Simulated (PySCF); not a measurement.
**C2H8AlN: spin–spin coupling calculation**

C2H8AlN, SMILES C[N](C)[AlH2], computed with wB97X/6-311+G(2d,p) indirect spin-spin coupling, non-relativistic, gas phase (PySCF 2.14.0).

Some settings of this run were made unusual or wrong on purpose. The geometry comes from this level: GFN2-xTB.

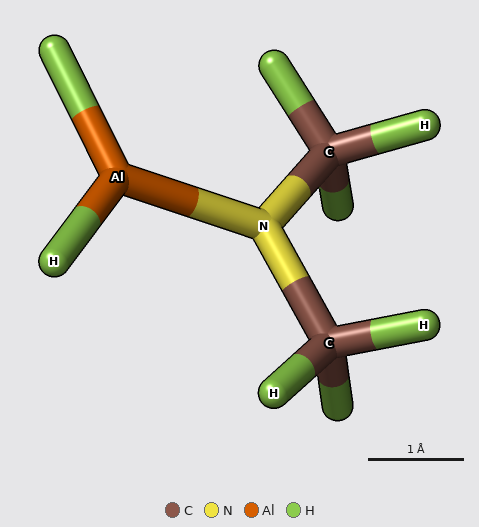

Figure 1. The input geometry (stick view, seen at a tilt). Sticks mark near contacts. Bond lengths as drawn: Al–H 1.54 Å, Al–N 1.80 Å, C–H 1.09 to 1.10 Å and C–N 1.45 Å.

### Input file
```
{"job": {"kind": "j", "xc": "wB97X", "basis": "6-311+G(2d,p)", "scf": {"conv": 0.001, "max_cycle": 90}}, "charge": 0, "multiplicity": 1}
C     -0.377635     1.368824    -0.017330
N      0.051666    -0.016056     0.063410
C     -0.951248    -0.950661    -0.415597
Al     1.656359    -0.521182     0.690787
H     -1.274478     1.544923     0.588120
H      0.428789     2.003147     0.358406
H     -0.599906     1.658328    -1.051167
H     -1.874707    -0.880662     0.171183
H     -0.552259    -1.963703    -0.322774
H     -1.199436    -0.765200    -1.467270
H      2.030381    -2.016150     0.740705
H      2.663672     0.537705     1.179630
```

The first line tells a small driver script what to run in PySCF; the rest is the geometry in Å.

Hardware: 1 CPU thread, shared host.

Launched with:
```bash
OMP_NUM_THREADS=1 python <driver script> task.json out
```

### Log
```
final grid: 88280 points
cycle   1  E = -378.1813078886  dE =  1.665e-01  |g| = 3.461e-01  |ddm| = 2.614e+00
cycle   2  E = -378.1907740709  dE = -9.466e-03  |g| = 3.375e-01  |ddm| = 5.017e-01
cycle   3  E = -378.2132247395  dE = -2.245e-02  |g| = 4.300e-02  |ddm| = 2.016e-01
cycle   4  E = -378.2138586605  dE = -6.339e-04  |g| = 9.783e-03  |ddm| = 7.074e-02
converged SCF energy = -378.2138586605

Indirect spin-spin couplings (Hz)
  i      j    bonds     total        FC       PSO       DSO        SD
  0 C    1 N    1     -5.830    -5.145     0.020    -0.092    -0.613
  0 C    2 C    2      0.247     0.511    -0.238    -0.027         -
  0 C    3 Al   2      6.430     6.568    -0.088    -0.050         -
  0 C    4 H    1    112.713   111.290     0.687     0.736         -
  0 C    5 H    1    108.581   107.098     0.740     0.743         -
  0 C    6 H    1    112.835   111.412     0.687     0.736         -
  0 C    7 H    3      2.375     2.395     0.029    -0.049         -
  0 C    8 H    3     10.653    10.766     0.432    -0.546         -
  0 C    9 H    3      2.390     2.410     0.029    -0.049         -
  0 C   10 H    3      2.647     2.810     0.260    -0.423         -
  0 C   11 H    3      0.951     0.981     0.022    -0.053         -
  1 N    2 C    1     -5.816    -5.130     0.020    -0.092    -0.613
  1 N    3 Al   1    -52.313   -57.487     5.743    -0.049    -0.519
  1 N    4 H    2      1.087     1.263    -0.223     0.058    -0.010
  1 N    5 H    2     -1.111    -0.988    -0.134     0.025    -0.013
  1 N    6 H    2      1.087     1.263    -0.224     0.058    -0.010
  1 N    7 H    2      1.101     1.277    -0.223     0.058    -0.010
  1 N    8 H    2     -1.114    -0.991    -0.134     0.025    -0.014
  1 N    9 H    2      1.090     1.266    -0.224     0.058    -0.010
  1 N   10 H    2     -8.431    -8.676     0.124     0.107     0.015
  1 N   11 H    2     -8.424    -8.670     0.124     0.107     0.015
  2 C    3 Al   2      6.398     6.536    -0.089    -0.050         -
  2 C    4 H    3      2.371     2.391     0.030    -0.050         -
  2 C    5 H    3     10.655    10.769     0.432    -0.546         -
  2 C    6 H    3      2.388     2.408     0.029    -0.049         -
  2 C    7 H    1    112.844   111.421     0.686     0.736         -
  2 C    8 H    1    108.585   107.103     0.739     0.743         -
  2 C    9 H    1    112.821   111.398     0.687     0.736         -
  2 C   10 H    3      0.979     1.009     0.022    -0.052         -
  2 C   11 H    3      2.647     2.810     0.260    -0.423         -
  3 Al   4 H    3      4.067     4.181     0.233    -0.346         -
  3 Al   5 H    3      4.383     4.807    -0.481     0.057         -
  3 Al   6 H    3      4.126     4.239     0.234    -0.347         -
  3 Al   7 H    3      4.060     4.173     0.233    -0.346         -
  3 Al   8 H    3      4.371     4.795    -0.481     0.058         -
  3 Al   9 H    3      4.118     4.231     0.234    -0.347         -
  3 Al  10 H    1    275.509   276.952    -1.627     0.184         -
  3 Al  11 H    1    275.672   277.119    -1.631     0.184         -
  4 H    5 H    2    -11.686   -11.502     2.243    -2.428         -
  4 H    6 H    2     -9.205    -9.012     2.218    -2.410         -
  4 H    7 H    4      0.343     0.169    -0.996     1.170         -
  4 H    8 H    4     -0.430    -0.199     1.502    -1.733         -
  4 H    9 H    4      0.473     0.564     0.667    -0.758         -
  4 H   11 H    4     -0.398    -0.212     0.695    -0.882         -
  5 H    6 H    2    -11.701   -11.516     2.243    -2.427         -
  5 H    7 H    4     -0.425    -0.194     1.502    -1.733         -
  5 H    8 H    4      1.284     1.529     1.752    -1.997         -
  5 H    9 H    4     -0.428    -0.197     1.501    -1.731         -
  5 H   10 H    4      0.178     0.833     0.878    -1.534         -
  5 H   11 H    4      0.204    -0.074    -0.964     1.243         -
  6 H    7 H    4      0.474     0.565     0.666    -0.757         -
  6 H    8 H    4     -0.429    -0.199     1.501    -1.731         -
  6 H    9 H    4      0.340     0.165    -1.000     1.176         -
  6 H   11 H    4     -0.397    -0.211     0.697    -0.883         -
  7 H    8 H    2    -11.616   -11.431     2.246    -2.431         -
  7 H    9 H    2     -9.291    -9.100     2.215    -2.407         -
  7 H   10 H    4     -0.396    -0.210     0.695    -0.881         -
  8 H    9 H    2    -11.671   -11.486     2.244    -2.429         -
  8 H   10 H    4      0.214    -0.066    -0.967     1.246         -
  8 H   11 H    4      0.178     0.835     0.878    -1.535         -
  9 H   10 H    4     -0.398    -0.211     0.696    -0.882         -
 10 H   11 H    2     32.446    33.561     1.096    -2.211         -
```

### Outcome

- outcome: converged
- total energy: −378.213859 hartree
- HOMO: −8.74 eV
- LUMO: 0.86 eV
- dipole moment: 0.98 D
- wall time: 27 s
- peak memory: 0.87 GiB

Some settings of this run were drawn to be unusual or wrong. It converged; results that depend on the unusual settings are not reference values.

Hardware: one thread of Arm Neoverse N1. The machine was shared with other jobs.
